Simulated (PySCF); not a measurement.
**C5H12B2OSi: density, localisation and related maps**

The calculation's input:

```
{"job": {"kind": "nmr", "xc": "PBE0", "basis": "pcSseg-1"}, "charge": 0, "multiplicity": 1}
B     -0.172556     2.185320    -1.544339
Si    -0.294202     0.704896    -0.286749
B      1.273952    -0.315744     0.348211
C      2.330386     0.350609     1.308783
C      1.473100    -1.811427    -0.093930
C     -1.556878     0.990015     1.196807
O     -2.489551     0.045219     0.660518
C     -1.869200    -0.389496    -0.486946
C     -2.371642    -1.288948    -1.320023
H     -0.135410     3.298470    -1.186029
H     -0.107086     1.996191    -2.696444
H      3.198433     0.637674     0.711231
H      1.987353     1.251417     1.813226
H      2.709674    -0.335765     2.064458
H      1.342638    -1.950620    -1.166184
H      0.686110    -2.413190     0.364208
H      2.425269    -2.253860     0.193079
H     -1.254387     0.677544     2.199811
H     -2.031420     1.971712     1.274733
H     -1.826430    -1.574238    -2.201073
H     -3.327073    -1.758837    -1.153820
```

Run with:

```sh
OMP_NUM_THREADS=1 python probes_run.py task.json out
```

Geometry: GFN2-xTB.

Theory: PBE0/pcSseg-1, SCF density, gas phase, non-relativistic in PySCF.

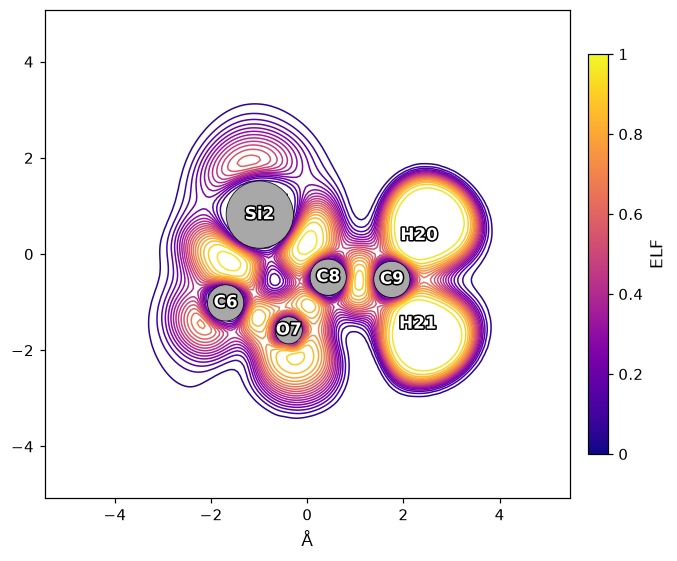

Figure 1. Electron localisation function on the plane of atoms C6, Si2 and C8. Grey discs cover the atomic cores.

> Read the bonding off the picture.

- The section cuts through Si, C, O and H sites.
- C–C (1.32 Å): the ELF peaks at about 0.95 between the atoms; a multiple bond.
- C–O (1.37 Å): the ELF peaks at about 0.90 between the atoms, as expected for a shared but strongly polarised pair.
- C–Si (1.93 Å): the ELF peaks at about 0.95 between the atoms, as expected for a covalent bond.
- C–H (1.07 Å): the ELF climbs to about 1 towards the hydrogen, as it does in any bond to H; an ordinary covalent bond to hydrogen.
- C–O (1.43 Å): the ELF peaks at about 0.90 between the atoms (a shared but strongly polarised pair).
- The ELF also peaks beside O7, away from the bonds: lone-pair regions.

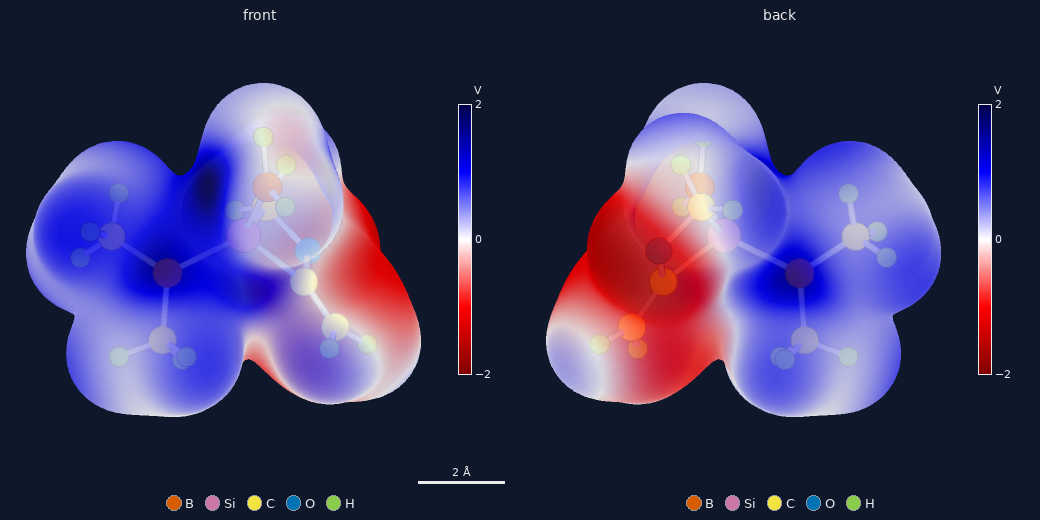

Figure 2. The molecular electrostatic potential painted on the density surface at 0.002 e/bohr³, seen from the front and from behind; the colour scale runs from red (negative) to blue (positive).

> Which sites attract a positive test charge, and which a negative one?

A positive charge is drawn to the negative regions and a negative charge to the positive ones. The most negative region (about −1.6 V, or −37 kcal/mol for a unit charge) lies over O7, the most positive (about +1.9 V, or +44 kcal/mol for a unit charge) over B1. O7 is a likely acceptor of a hydrogen bond.

The PBE0/pcSseg-1 NMR shielding run behind this (21 atoms in its input) needed 4.2 min of wall time on one thread of Intel Xeon at 2.5 GHz, with a peak memory of 0.97 GiB. The host was shared, so the time is rough.
